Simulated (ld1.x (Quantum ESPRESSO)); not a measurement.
Pseudopotential generation, with input and output: P

Phosphorus (P, Z = 15), core [Ne], reference valence 3s2 3p2.5 (an ion of charge +0.5), valence charge 5. Computed at this level: RRKJ potential, PW91, non-relativistic, made with ld1.x (Quantum ESPRESSO) 7.5.

### Input file
```
 &input
   title='P', zed=15., rel=0, dft='PW91', iswitch=3,
   config='[Ne] 3s2 3p2.5 3d-2',
   nld=3, rlderiv=2.20, eminld=-3.0, emaxld=5.0, deld=0.02
 /
 &inputp
   pseudotype=2, tm=.false., rho0=0.005, lloc=2,
   nlcc=.false.,
   file_pseudopw='P.UPF', file_wfcaegen='ae.wfc', file_wfcncgen='nc.wfc', file_beta='beta', file_chi='chi'
 /
3
3S  1  0   2.00   0.00  2.00  2.00  0.0
3P  2  1   2.50   0.00  1.92  1.92  0.0
3D  3  2  -2.00   0.10  1.66  1.66  0.0
 &test
   configts(1)='3s2 3p2.5'
 /
```

### Input of the test run
```
 &input
   title='P', zed=15., rel=0, dft='PW91', iswitch=2,
   config='[Ne] 3s2 3p2.5 3d-2'
 /
 &test
   file_pseudo='P.UPF', nconf=8,
   configts(1)='3s2 3p2.5',
   configts(2)='3s2 3p3',
   configts(3)='3s2 3p2',
   configts(4)='3s2 3p1',
   configts(5)='3s2 3p3.3',
   configts(6)='3s1 3p4',
   configts(7)='3s1 3p3',
   configts(8)='3s2 3p0'
 /
```

Run as:
```bash
ld1.x < P.in > P.out
```

### The program's output
```
     Program LD1 v.7.5
     --------------------------- All-electron run ----------------------------

     P

     atomic number is 15.00
     dft =PW91   lsd =0 sic =0 latt =0  beta=0.20 tr2=1.0E-14
     Exchange-correlation= PW91
                           (   1   4   2   2   0   0   0)
     mesh =1147 r(mesh) = 101.18493 a.u. xmin = -7.00 dx = 0.01250
     1 Ry =  13.60569312 eV

     n l     nl                  e(Ry)          e(Ha)          e(eV)
     1 0     1S 1( 2.00)      -153.1546       -76.5773     -2083.7742
     2 0     2S 1( 2.00)       -13.0932        -6.5466      -178.1422
     2 1     2P 1( 6.00)        -9.5336        -4.7668      -129.7106
     3 0     3S 1( 2.00)        -1.3526        -0.6763       -18.4030
     3 1     3P 1( 2.50)        -0.7146        -0.3573        -9.7230

     final scf error:  7.7E-15 reached in  27 iterations

     Etot =    -682.107939 Ry,    -341.053969 Ha,   -9280.551293 eV

     Ekin =     681.153838 Ry,     340.576919 Ha,    9267.570091 eV
     Encl =   -1618.657409 Ry,    -809.328705 Ha,  -22022.955981 eV
     Eh   =     301.286169 Ry,     150.643085 Ha,    4099.207158 eV
     Exc  =     -45.890537 Ry,     -22.945268 Ha,    -624.372561 eV

     normalization and overlap integrals

     s(1S/1S) =  1.000000  <r> =   0.1040  <r2> =    0.0145  r(max) =   0.0684
     s(2S/2S) =  1.000000  <r> =   0.5217  <r2> =    0.3245  r(max) =   0.4187
     s(2P/2P) =  1.000000  <r> =   0.4856  <r2> =    0.2960  r(max) =   0.3559
     s(3S/3S) =  1.000000  <r> =   1.8620  <r2> =    4.0182  r(max) =   1.5557
     s(3P/3P) =  1.000000  <r> =   2.2412  <r2> =    5.9695  r(max) =   1.7851

     ------------------------ End of All-electron run ------------------------

     --------------------- Generating NC pseudopotential ---------------------

      Generating local pot.: lloc=2, matching radius rcloc =   1.6600

      Wfc   3S  rcut= 1.998  Estimated cut-off energy=       12.01 Ry
      Using 4 Bessel functions for this wfc, rho(0) = 0.005
      This function has    0 nodes for 0 < r <    1.998

      Wfc   3P  rcut= 1.900  Estimated cut-off energy=       48.27 Ry
      This function has    0 nodes for 0 < r <    1.900

     ------------------- End of pseudopotential generation -------------------

     --------------------------- All-electron run ----------------------------

     P

     atomic number is 15.00
     dft =PW91   lsd =0 sic =0 latt =0  beta=0.20 tr2=1.0E-14
     Exchange-correlation= PW91
                           (   1   4   2   2   0   0   0)
     mesh =1147 r(mesh) = 101.18493 a.u. xmin = -7.00 dx = 0.01250
     1 Ry =  13.60569312 eV

     n l     nl                  e(Ry)          e(Ha)          e(eV)
     1 0     1S 1( 2.00)      -153.1546       -76.5773     -2083.7742
     2 0     2S 1( 2.00)       -13.0932        -6.5466      -178.1422
     2 1     2P 1( 6.00)        -9.5336        -4.7668      -129.7106
     3 0     3S 1( 2.00)        -1.3526        -0.6763       -18.4030
     3 1     3P 1( 2.50)        -0.7146        -0.3573        -9.7230

     final scf error:  7.7E-15 reached in  27 iterations

     Etot =    -682.107939 Ry,    -341.053969 Ha,   -9280.551293 eV

     Ekin =     681.153838 Ry,     340.576919 Ha,    9267.570091 eV
     Encl =   -1618.657409 Ry,    -809.328705 Ha,  -22022.955981 eV
     Eh   =     301.286169 Ry,     150.643085 Ha,    4099.207158 eV
     Exc  =     -45.890537 Ry,     -22.945268 Ha,    -624.372561 eV

     normalization and overlap integrals

     s(1S/1S) =  1.000000  <r> =   0.1040  <r2> =    0.0145  r(max) =   0.0684
     s(2S/2S) =  1.000000  <r> =   0.5217  <r2> =    0.3245  r(max) =   0.4187
     s(2P/2P) =  1.000000  <r> =   0.4856  <r2> =    0.2960  r(max) =   0.3559
     s(3S/3S) =  1.000000  <r> =   1.8620  <r2> =    4.0182  r(max) =   1.5557
     s(3P/3P) =  1.000000  <r> =   2.2412  <r2> =    5.9695  r(max) =   1.7851

     ------------------------ End of All-electron run ------------------------

     Computing logarithmic derivative in   2.19398
     Message from routine run_pseudo:
     Warning: convergence not achieved
     Computing logarithmic derivative in   2.19398
     Computing the partial wave expansion
     R is outside the sphere for l=    0 j= 0.00
     R is outside the sphere for l=    1 j= 0.00
       no projector for channel:   2

     ---------------------- Testing the pseudopotential ----------------------

     P

     atomic number is 15.00   valence charge is  5.00
     dft =PW91   lsd =0 sic =0 latt =0  beta=0.20 tr2=1.0E-14
     mesh =1147 r(mesh) = 101.18493 xmin = -7.00 dx = 0.01250

     n l     nl             e AE (Ry)        e PS (Ry)    De AE-PS (Ry)
     1 0     3S   1( 2.00)       -1.35259       -1.35259        0.00000
     2 1     3P   1( 2.50)       -0.71463       -0.71463        0.00000

     eps = 1.5E-11  iter =201

     Etot =    -682.107939 Ry,    -341.053969 Ha,   -9280.551293 eV
     Etotps =   -12.518965 Ry,      -6.259482 Ha,    -170.329190 eV

     Ekin =       4.364415 Ry,       2.182207 Ha,      59.380886 eV
     Encl =     -25.836186 Ry,     -12.918093 Ha,    -351.519224 eV
     Ehrt =       8.820202 Ry,       4.410101 Ha,     120.004961 eV
     Ecxc =      -2.724402 Ry,      -1.362201 Ha,     -37.067375 eV
     Epseu=       2.857007 Ry,       1.428504 Ha,      38.871562 eV

     ---------------------- End of pseudopotential test ----------------------
```

### Output of the test run (extracts)
```
     ---------------------- Testing the pseudopotential ----------------------

     P

     atomic number is 15.00   valence charge is  5.00
     dft =PW91   lsd =0 sic =0 latt =0  beta=0.20 tr2=1.0E-14
     mesh =1147 r(mesh) = 101.18493 xmin = -7.00 dx = 0.01250

     n l     nl             e AE (Ry)        e PS (Ry)    De AE-PS (Ry)
     1 0     3S   1( 2.00)       -1.35259       -1.35259        0.00000
     2 1     3P   1( 2.50)       -0.71463       -0.71463        0.00000

     eps = 4.0E-12  iter =201

     Etot =    -682.107939 Ry,    -341.053969 Ha,   -9280.551293 eV
     Etotps =   -12.518965 Ry,      -6.259482 Ha,    -170.329190 eV

     Ekin =       4.364415 Ry,       2.182207 Ha,      59.380886 eV
     Encl =     -25.836186 Ry,     -12.918093 Ha,    -351.519224 eV
     Ehrt =       8.820202 Ry,       4.410101 Ha,     120.004961 eV
     Ecxc =      -2.724402 Ry,      -1.362201 Ha,     -37.067375 eV
     Epseu=       2.857007 Ry,       1.428504 Ha,      38.871562 eV

     ---------------------- End of pseudopotential test ----------------------

     ---------------------- Testing the pseudopotential ----------------------

     P

     atomic number is 15.00   valence charge is  5.00
     dft =PW91   lsd =0 sic =0 latt =0  beta=0.20 tr2=1.0E-14
     mesh =1147 r(mesh) = 101.18493 xmin = -7.00 dx = 0.01250

     n l     nl             e AE (Ry)        e PS (Ry)    De AE-PS (Ry)
     1 0     3S   1( 2.00)       -1.02468       -1.02493        0.00025
     2 1     3P   1( 3.00)       -0.40855       -0.40868        0.00014

     eps = 1.8E-11  iter =201

     Etot =    -682.387418 Ry,    -341.193709 Ha,   -9284.353796 eV
     Etotps =   -12.798485 Ry,      -6.399242 Ha,    -174.132258 eV
     dEtot_ae =      -0.279479 Ry
     dEtot_ps =      -0.279520 Ry,   Delta E=       0.000042 Ry

     Ekin =       4.596282 Ry,       2.298141 Ha,      62.535603 eV
     Encl =     -27.649969 Ry,     -13.824985 Ha,    -376.196995 eV
     Ehrt =      10.392225 Ry,       5.196112 Ha,     141.393419 eV
     Ecxc =      -2.981157 Ry,      -1.490578 Ha,     -40.560701 eV
     Epseu=       2.844134 Ry,       1.422067 Ha,      38.696415 eV

     ---------------------- End of pseudopotential test ----------------------

     ---------------------- Testing the pseudopotential ----------------------

     P

     atomic number is 15.00   valence charge is  5.00
     dft =PW91   lsd =0 sic =0 latt =0  beta=0.20 tr2=1.0E-14
     mesh =1147 r(mesh) = 101.18493 xmin = -7.00 dx = 0.01250

     n l     nl             e AE (Ry)        e PS (Ry)    De AE-PS (Ry)
     1 0     3S   1( 2.00)       -1.70968       -1.70911       -0.00057
     2 1     3P   1( 2.00)       -1.04952       -1.04910       -0.00042

     eps = 3.7E-11  iter =201

     Etot =    -681.668003 Ry,    -340.834002 Ha,   -9274.565664 eV
     Etotps =   -12.079122 Ry,      -6.039561 Ha,    -164.344826 eV
     dEtot_ae =       0.439936 Ry
     dEtot_ps =       0.439843 Ry,   Delta E=       0.000093 Ry

     Ekin =       4.038436 Ry,       2.019218 Ha,      54.945724 eV
     Encl =     -23.801605 Ry,     -11.900803 Ha,    -323.837336 eV
     Ehrt =       7.271332 Ry,       3.635666 Ha,      98.931507 eV
     Ecxc =      -2.440601 Ry,      -1.220300 Ha,     -33.206068 eV
     Epseu=       2.853316 Ry,       1.426658 Ha,      38.821348 eV

     ---------------------- End of pseudopotential test ----------------------

     ---------------------- Testing the pseudopotential ----------------------

     P

     atomic number is 15.00   valence charge is  5.00
     dft =PW91   lsd =0 sic =0 latt =0  beta=0.20 tr2=1.0E-14
     mesh =1147 r(mesh) = 101.18493 xmin = -7.00 dx = 0.01250

     n l     nl             e AE (Ry)        e PS (Ry)    De AE-PS (Ry)
     1 0     3S   1( 2.00)       -2.49394       -2.49062       -0.00332
     2 1     3P   1( 1.00)       -1.79005       -1.78716       -0.00288

     eps = 3.7E-12  iter =201

     Etot =    -680.255398 Ry,    -340.127699 Ha,   -9255.346186 eV
     Etotps =   -10.667941 Ry,      -5.333971 Ha,    -145.144732 eV
     dEtot_ae =       1.852541 Ry
     dEtot_ps =       1.851024 Ry,   Delta E=       0.001518 Ry

     Ekin =       3.101540 Ry,       1.550770 Ha,      42.198596 eV
     Encl =     -19.152930 Ry,      -9.576465 Ha,    -260.588885 eV
     Ehrt =       4.425048 Ry,       2.212524 Ha,      60.205845 eV
     Ecxc =      -1.819978 Ry,      -0.909989 Ha,     -24.762063 eV
     Epseu=       2.778379 Ry,       1.389190 Ha,      37.801775 eV

     ---------------------- End of pseudopotential test ----------------------

     ---------------------- Testing the pseudopotential ----------------------

     P

     atomic number is 15.00   valence charge is  5.00
     dft =PW91   lsd =0 sic =0 latt =0  beta=0.20 tr2=1.0E-14
     mesh =1147 r(mesh) = 101.18493 xmin = -7.00 dx = 0.01250

     n l     nl             e AE (Ry)        e PS (Ry)    De AE-PS (Ry)
     1 0     3S   1( 2.00)       -0.84500       -0.84530        0.00030
     2 1     3P   1( 3.30)       -0.24141       -0.24155        0.00014

     eps = 9.5E-13  iter =201

     Etot =    -682.484567 Ry,    -341.242283 Ha,   -9285.675576 eV
     Etotps =   -12.895674 Ry,      -6.447837 Ha,    -175.454585 eV
     dEtot_ae =      -0.376628 Ry
     dEtot_ps =      -0.376710 Ry,   Delta E=       0.000082 Ry

     Ekin =       4.690197 Ry,       2.345098 Ha,      63.813379 eV
     Encl =     -28.617479 Ry,     -14.308740 Ha,    -389.360643 eV
     Ehrt =      11.318616 Ry,       5.659308 Ha,     153.997621 eV
     Ecxc =      -3.118074 Ry,      -1.559037 Ha,     -42.423559 eV
     Epseu=       2.831066 Ry,       1.415533 Ha,      38.518617 eV

     ---------------------- End of pseudopotential test ----------------------

     ---------------------- Testing the pseudopotential ----------------------

     P

     atomic number is 15.00   valence charge is  5.00
     dft =PW91   lsd =0 sic =0 latt =0  beta=0.20 tr2=1.0E-14
     mesh =1147 r(mesh) = 101.18493 xmin = -7.00 dx = 0.01250

     n l     nl             e AE (Ry)        e PS (Ry)    De AE-PS (Ry)
     1 0     3S   1( 1.00)       -1.07567       -1.07582        0.00014
     2 1     3P   1( 4.00)       -0.44948       -0.44946       -0.00003

     eps = 9.1E-11  iter =201

     Etot =    -681.766144 Ry,    -340.883072 Ha,   -9275.900937 eV
     Etotps =   -12.177085 Ry,      -6.088542 Ha,    -165.677676 eV
     dEtot_ae =       0.341795 Ry
     dEtot_ps =       0.341880 Ry,   Delta E=      -0.000085 Ry

     Ekin =       5.136473 Ry,       2.568236 Ha,      69.885275 eV
     Encl =     -27.009433 Ry,     -13.504717 Ha,    -367.482062 eV
     Ehrt =      10.154609 Ry,       5.077304 Ha,     138.160487 eV
     Ecxc =      -2.915006 Ry,      -1.457503 Ha,     -39.660681 eV
     Epseu=       2.456274 Ry,       1.228137 Ha,      33.419304 eV

     ---------------------- End of pseudopotential test ----------------------

     ---------------------- Testing the pseudopotential ----------------------

     P

     atomic number is 15.00   valence charge is  5.00
     dft =PW91   lsd =0 sic =0 latt =0  beta=0.20 tr2=1.0E-14
     mesh =1147 r(mesh) = 101.18493 xmin = -7.00 dx = 0.01250

     n l     nl             e AE (Ry)        e PS (Ry)    De AE-PS (Ry)
     1 0     3S   1( 1.00)       -1.75946       -1.75872       -0.00074
     2 1     3P   1( 3.00)       -1.09246       -1.09176       -0.00071

     eps = 1.1E-10  iter =201

     Etot =    -681.004355 Ry,    -340.502178 Ha,   -9265.536270 eV
     Etotps =   -11.415581 Ry,      -5.707791 Ha,    -155.316896 eV
     dEtot_ae =       1.103584 Ry
     dEtot_ps =       1.103383 Ry,   Delta E=       0.000201 Ry

     Ekin =       4.631177 Ry,       2.315589 Ha,      63.010374 eV
     Encl =     -23.165733 Ry,     -11.582866 Ha,    -315.185850 eV
     Ehrt =       7.071845 Ry,       3.535922 Ha,      96.217349 eV
     Ecxc =      -2.375389 Ry,      -1.187694 Ha,     -32.318808 eV
     Epseu=       2.422518 Ry,       1.211259 Ha,      32.960040 eV

     ---------------------- End of pseudopotential test ----------------------

     ---------------------- Testing the pseudopotential ----------------------

     P

     atomic number is 15.00   valence charge is  5.00
     dft =PW91   lsd =0 sic =0 latt =0  beta=0.20 tr2=1.0E-14
     mesh =1147 r(mesh) = 101.18493 xmin = -7.00 dx = 0.01250

     n l     nl             e AE (Ry)        e PS (Ry)    De AE-PS (Ry)
     1 0     3S   1( 2.00)       -3.35106       -3.34090       -0.01017  !
     2 1     3P   1( 0.00)       -2.60581       -2.59577       -0.01004  !

     eps = 2.6E-11  iter =201

     Etot =    -678.062818 Ry,    -339.031409 Ha,   -9225.514617 eV
     Etotps =    -8.481221 Ry,      -4.240611 Ha,    -115.392893 eV
     dEtot_ae =       4.045121 Ry
     dEtot_ps =       4.037743 Ry,   Delta E=       0.007378 Ry

     Ekin =       1.773611 Ry,       0.886806 Ha,      24.131207 eV
     Encl =     -13.830237 Ry,      -6.915119 Ha,    -188.169963 eV
     Ehrt =       2.135242 Ry,       1.067621 Ha,      29.051446 eV
     Ecxc =      -1.167934 Ry,      -0.583967 Ha,     -15.890545 eV
     Epseu=       2.608097 Ry,       1.304048 Ha,      35.484962 eV

     ---------------------- End of pseudopotential test ----------------------
```

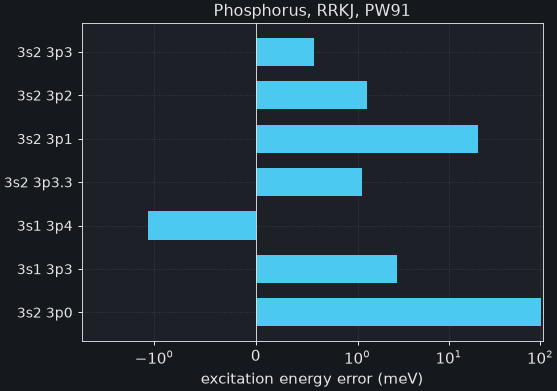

**Figure 1.** Errors, all-electron minus pseudo, of the energies of valence configurations relative to the unpolarised reference 3s2 3p2.5.

- Worst configuration: 3s2 3p0 (charge +3): the error is +100 meV on an all-electron energy of +55.04 eV relative to the reference, or 0.18 %.
- Errors in meV: 3s2 3p3: +0.6; 3s2 3p2: +1.3; 3s2 3p1: +21; 3s2 3p3.3: +1.1; 3s1 3p4: -1.2; 3s1 3p3: +2.7; 3s2 3p0: +100.
- Configurations within 10 meV and within 50 meV: 5 and 6 of 7.

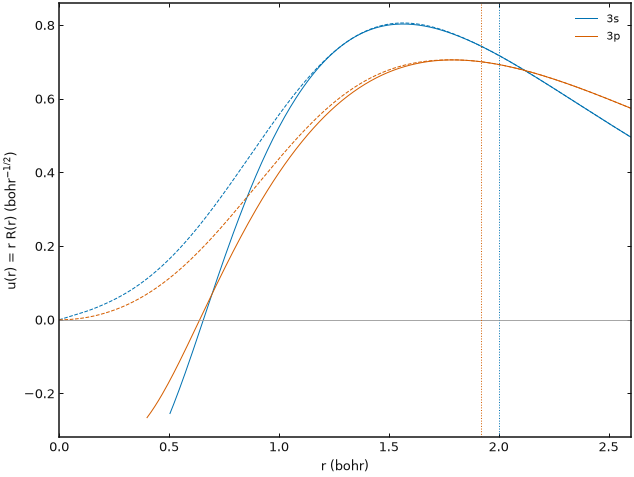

**Figure 2.** Partial waves u(r) = r R(r), all-electron (solid) and pseudo (dashed). Dotted lines mark the matching radii. The innermost oscillations of some all-electron curves aren't drawn. Pseudo-waves: 3s has no node; 3p has no node.

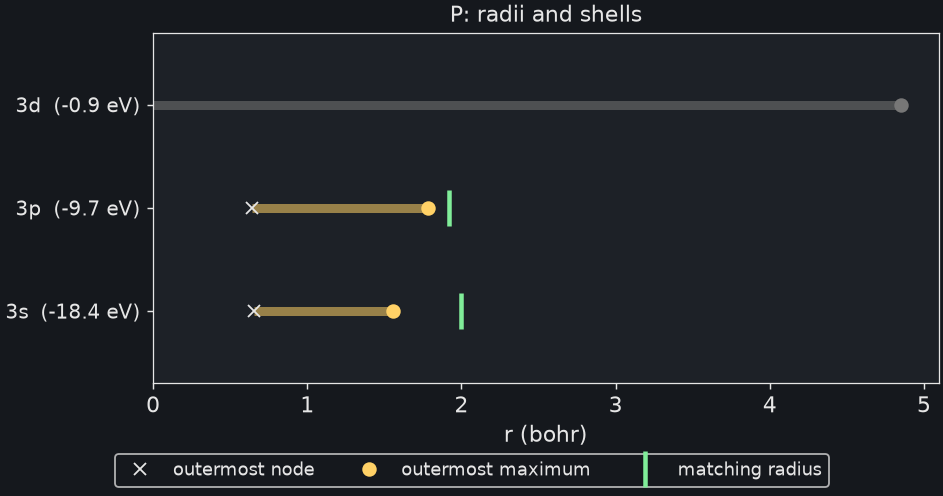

**Figure 3.** Outer shells of the all-electron reference atom: each bar runs from the outermost node (or the nucleus) to the outermost maximum of u(r); the tick is the radius chosen for the pseudo-wave. Shells without a tick have no pseudo-wave of their own. Levels, nodes and maxima are from ld1.x, non-relativistic.

- Radii against the shells: 3s: 2.00 bohr, outside the maximum; 3p: 1.92 bohr, outside the maximum.

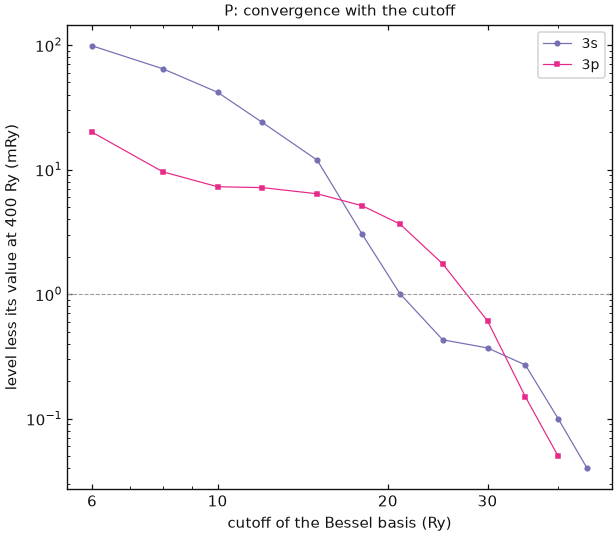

**Figure 4.** The pseudo-atom Hamiltonian at the reference potential is diagonalised in spherical Bessel functions (20 bohr box) up to the cutoff. Curves: distance of each valence level from its value at 400 Ry.

- Cutoffs from which each level stays within 1 mRy: 3s: 25 Ry; 3p: 30 Ry.
- Cutoffs for 10 and 1 mRy in the occupation-weighted sum of levels: 25 Ry and 35 Ry, on the ladder of cutoffs that was run.

### Key numbers

- outcome: generated
- cutoffs needed: 25 Ry and 35 Ry (the cutoffs, on a coarse ladder, from which the occupation-weighted sum of valence levels, in a spherical-Bessel basis at the reference potential, stays within 10 and 1 mRy of its value at 400 Ry); ghost states and empty shells don't enter this sum
- ghost test: no ghost state below the valence levels in the s, p, d, f channels (spherical-Bessel basis up to 400 Ry, 20 bohr box)
- largest excitation error: +100 meV (all-electron minus pseudo) for 3s2 3p0, out of 7 test configurations
- range over which the phases arctan(r u′/u) at the test radius agree within 0.05 rad (a looser test near the poles than one of phase shifts): s: up to about 1.3 Ry; p: up to about 3.4 Ry; d: up to about 4.4 Ry
- hardware: 1 CPU thread, shared host
- wall time: 3.9 s

### Remarks

Warnings of the program, in the generation or the tests: convergence not achieved.
